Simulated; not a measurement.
# MoRu3: one candidate of a structure search, part 2 of 2

Aim: relax a trial structure of MoRu3 and see where it ends.

DFT PBE, scalar-relativistic, plane waves, PAW.

## (4) Spin check on a coarse mesh

input.yaml reads:

```yaml
crystal:
  lattice:
    - [4.4696972752, 0.0, 0.0]
    - [-2.2348486376, 3.8708713876, 0.0]
    - [0.0, 0.0, 4.6410133167]
  atoms:
    - { symbol: Mo, position: [0.0, 0.0, 0.0], spin: 1.0 }
    - { symbol: Ru, position: [0.6666666667, 0.3333333333, 0.0], spin: 1.0 }
    - { symbol: Ru, position: [0.3333333333, 0.6666666667, 0.0], spin: 1.0 }
    - { symbol: Ru, position: [0.0, 0.0, 0.5], spin: 1.0 }
basis:
  ecutwfc: 420
kpoints:
  mp_grid: { grid: [6, 6, 4] }
hamiltonian:
  xc: pbe
scf:
  occupations: { method: gaussian, width: 0.1 }
  lower_state_search: "off"
output:
  forces: true
  stress: true
  eigenvalues: true
  populations: true
magnetization:
  spin_polarized: true
```

Launch:

```sh
$ dft run input.yaml --threads 1 --pin off --max-ram 2560MiB --backend cpu --events-out ev --progress --plain --runs-dir out
```

Log, cut to the lines that bear on the results:

```text
[...]
SCF converged after 21 iterations
Magnetization: 0.8862 μB (31.4431 up, 30.5569 down)
Absolute magnetization: 1.2127 μB (∫|ρ↑−ρ↓|, with the PAW one-centre terms)
Spin contamination: 0.0985 ħ² per cell (⟨S²⟩ above its minimum at these occupations)
Per-site moments (μB) at R_I (Å): [(-0.09918011932588712, 0.957208996569375), (0.1293345836146625, 1.0644896315830263), (0.12933458361466246, 1.0644896315830263), (0.6061501549373891, 0.957208996569375)]
Free energy (F): -22585.402626 eV
[...]
E sigma→0 (E₀):  -22585.386576 eV
Entropy (-TS):   -0.032100 eV (-8.025 meV/atom)
Fermi energy:    14.518189 eV
[...]
--- Forces (eV/Å), atoms counted from 1 ---
  atom   1  Mo    -0.00000000    -0.00000000     0.00000000
  atom   2  Ru     0.00000000    -0.00000000     0.00000000
  atom   3  Ru     0.00000000     0.00000000    -0.00000000
  atom   4  Ru     0.00000000    -0.00000000     0.00000000
[...]
--- Stress (GPa, compression-positive) ---
        0.256876      -0.000000       0.000000
       -0.000000       0.256876      -0.000000
        0.000000      -0.000000       0.566468
  P = ⅓ Tr σ = 0.3601 GPa (3.601 kbar)
--- Band table (eV; the first three rows and the last of 42) ---
[...]
--- Löwdin populations: 4 sites ---
  site symbol       q [e]    m [muB]
     0     Mo     13.9440    -0.1534
     1     Ru     15.9727     0.1422
     2     Ru     15.9727     0.1422
     3     Ru     15.8931     0.7661
  spilling = 0.003510 (of n_electrons = 62.000000)
```

It took 19 s on 1 thread of Arm Neoverse V2, shared host; peak memory 0.4 GiB.

By site:

```
atom  moment in the atom's sphere (μB)  Löwdin electrons
 Mo1                             -0.10             13.94
 Ru2                              0.13             15.97
 Ru3                              0.13             15.97
 Ru4                              0.61             15.89
```

The Löwdin counts miss 0.22 of the 62 electrons, which the atomic orbitals do not span, so they are no charges.

The same cell is solved with trial moments on Mo and Ru. The largest site moment that stays is 0.61 μB and the cell's total 0.89 μB. The workflow keeps spin only above 0.25 μB on a site, so spin is kept from here on.

## (5) Relaxation on the finer mesh

The end of the coarse run is made exact in the group found at a tolerance of 0.06 Å and reduced to its primitive cell.

input.yaml reads:

```yaml
crystal:
  lattice:
    - [4.4696972752, 0.0, 0.0]
    - [-2.2348486376, 3.8708713876, 0.0]
    - [0.0, 0.0, 4.6410133167]
  atoms:
    - { symbol: Mo, position: [0.0, 0.0, 0.0] }
    - { symbol: Ru, position: [0.6666666667, 0.3333333333, 0.0], spin: 0.14 }
    - { symbol: Ru, position: [0.3333333333, 0.6666666667, 0.0], spin: 0.14 }
    - { symbol: Ru, position: [0.0, 0.0, 0.5], spin: 0.67 }
basis:
  ecutwfc: 420
kpoints:
  mp_grid: { grid: [12, 12, 10] }
hamiltonian:
  xc: pbe
scf:
  occupations: { method: gaussian, width: 0.1 }
output:
  forces: true
  stress: true
  eigenvalues: true
  populations: true
  write_density: true
  write_potential: true
  elf: true
  volumetric_format: npy
magnetization:
  spin_polarized: true
relax:
  adjacent_minimum: "off"
  f_tol: 0.01
  max_steps: 80
  cell: { stress_tol: 0.05 }
```

Launch:

```sh
$ dft run input.yaml --threads 1 --pin off --max-ram 2560MiB --backend cpu --events-out ev --progress --plain --runs-dir out
```

Log, cut to the lines that bear on the results:

```text
Warning: RAYON_NUM_THREADS=1 ignored (pool sized by the plan → 1); use --threads N
[...]
Pseudopotentials: kind: paw
Pseudopotential: Mo, paw, valence charge 14, recommended cutoff 420 eV (normal), Mo.paw
Pseudopotential: Ru, paw, valence charge 16, recommended cutoff 420 eV (normal), Ru.paw
Functional definition: PBE
[...]
Crystal: 4 atoms, lattice volume = 80.297 Å³
Basis set: ecut = 420 eV, 1569 PW (Γ), exchange–correlation on 60×60×64 points (8 copies of the dense FFT grid, shifted against one another)
Bands: 38, of which v1, the nominal top of the filled ones, is band 31 counted from 1 (30 counted from 0)
Symmetry: 24 space group operations
Space group: P6/mmm (ITA 191), of the structure as read, at distance tolerance 4.3e-5 Å
Magnetic group: BNS 191.233 (UNI 1463), of the structure as read, at distance tolerance 4.3e-5 Å
k-points: 114 of 1440
[...]
Starting moments: Σ|m| = 0.95 μB on 3 of 4 sites
[...]
--- Relaxed structure (3 steps of the walk, 3 accepted, 1 SCFs on fresh bases) ---
  F+E_penalty+E_count = -22585.42090410 eV   max|allowed force component| = 3.701e-17 eV/Å   (the final SCF, on the basis selected at the relaxed cell)
  cell:  # Å, volume = 80.1634 Å³
    - [4.46949752893286, 4.655812609713053e-34, 0.0]
    - [-2.23474876446643, 3.87069840220763, -1.1607556040522124e-19]
    - [0.0, -1.391697547258434e-19, 4.633699540672508]
  atoms:
    - { symbol: Mo, position: [-2.874793313298729e-38, 1.0365505978024116e-36, 0.0] }
    - { symbol: Ru, position: [0.6666666666666667, 0.3333333333333333, -4.2129717533470784e-35] }
    - { symbol: Ru, position: [0.3333333333333333, 0.6666666666666667, 3.912045199536573e-35] }
    - { symbol: Ru, position: [-1.9560225997682864e-35, -2.7083389842945504e-35, 0.5] }
--- Löwdin populations: 4 sites ---
  site symbol       q [e]    m [muB]
     0     Mo     13.9459    -0.0679
     1     Ru     15.9648     0.1244
     2     Ru     15.9648     0.1244
     3     Ru     15.9064     0.6635
  spilling = 0.003519 (of n_electrons = 62.000000)
```

Wall time 4.2 min (1 thread of Arm Neoverse V2, shared host); peak memory 0.72 GiB.

Step by step:

| step | energy from step 1 (eV/cell) | largest force component (eV/Å) | pressure (GPa) | volume (Å³) |
| --- | --- | --- | --- | --- |
| 1 | 0.0000 | 0.0000 | -0.21 | 80.30 |
| 2 | -0.0002 | 0.0000 | 0.08 | 80.13 |
| 3 | -0.0002 | 0.0000 | 0.00 | 80.16 |
| 4 | -0.0002 | 0.0000 | 0.00 | 80.16 |

Step 1 is the start. Step 4 repeats the geometry before it on a plane-wave basis chosen anew for that cell, so its energy need not be comparable with the rows above.

|  | before | after | change |
| --- | --- | --- | --- |
| a (Å) | 4.470 | 4.469 | 0.0 % |
| b (Å) | 4.470 | 4.469 | 0.0 % |
| c (Å) | 4.641 | 4.634 | -0.2 % |
| volume (Å³/atom) | 20.07 | 20.04 | -0.2 % |
| shortest distance (Å) | 2.321 | 2.317 | -0.2 % |
| space group (0.01 Å) | P6/mmm | P6/mmm | same |

Forces and stress were held to the start's 24 operations: a distortion of lower symmetry was not tested.

By site:

```
atom  moment in the atom's sphere (μB)  Löwdin electrons
 Mo1                             -0.05             13.95
 Ru2                              0.12             15.96
 Ru3                              0.12             15.96
 Ru4                              0.52             15.91
```

The Löwdin counts miss 0.22 of the 62 electrons, which the atomic orbitals do not span, so they are no charges.

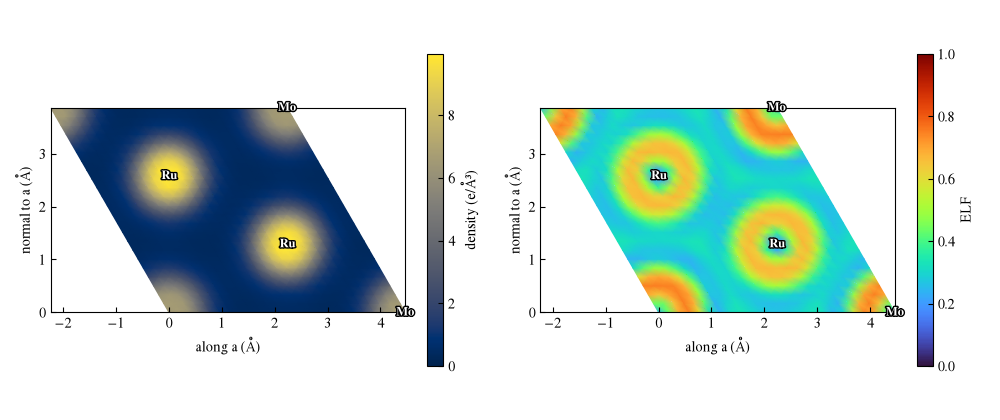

Density (left) and ELF (right) in a lattice plane of the grid's cell (edges 4.47 and 4.47 Å, at 0.000 of the third edge), which holds Mo and Ru. Only atoms in the plane are labelled. Both are smooth fields of the valence electrons: close to the nuclei they are not physical.

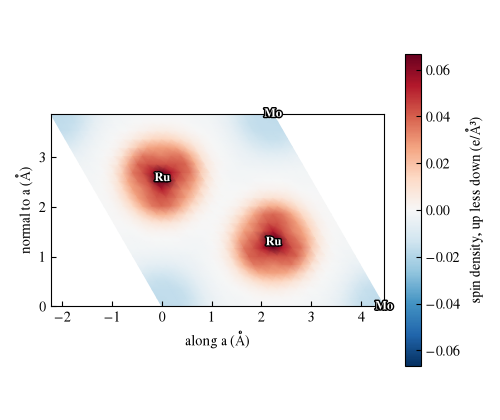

Spin density in a lattice plane of the grid's cell (edges 4.47 and 4.47 Å, at 0.000 of the third edge), which holds Mo and Ru.

## (6) What came out

What follows sums up all 2 parts. Changes of volume or cell count from the first structure of part 1.

| quantity | value |
| --- | --- |
| symmetry at the end (tolerance 0.05 Å) | space group P6/mmm (No. 191) |
| conventional cell | a = 4.469 Å, b = 4.469 Å, c = 4.634 Å, α = 90.00°, β = 90.00°, γ = 120.00° |
| volume | 20.04 Å³/atom |
| energy over the elements | +1.67 eV/atom |
| gap on the mesh | none (metal) |
| total moment | 0.84 μB/cell |

What this shows: The space group P6/mmm (No. 191) is kept, and the volume per atom grows by 44.8 % from the first guess. The formation energy is positive, so the separate elements lie lower. No finished test with a distortion of lower symmetry is shown, so the end may be a saddle point. Other magnetic orders were not searched.
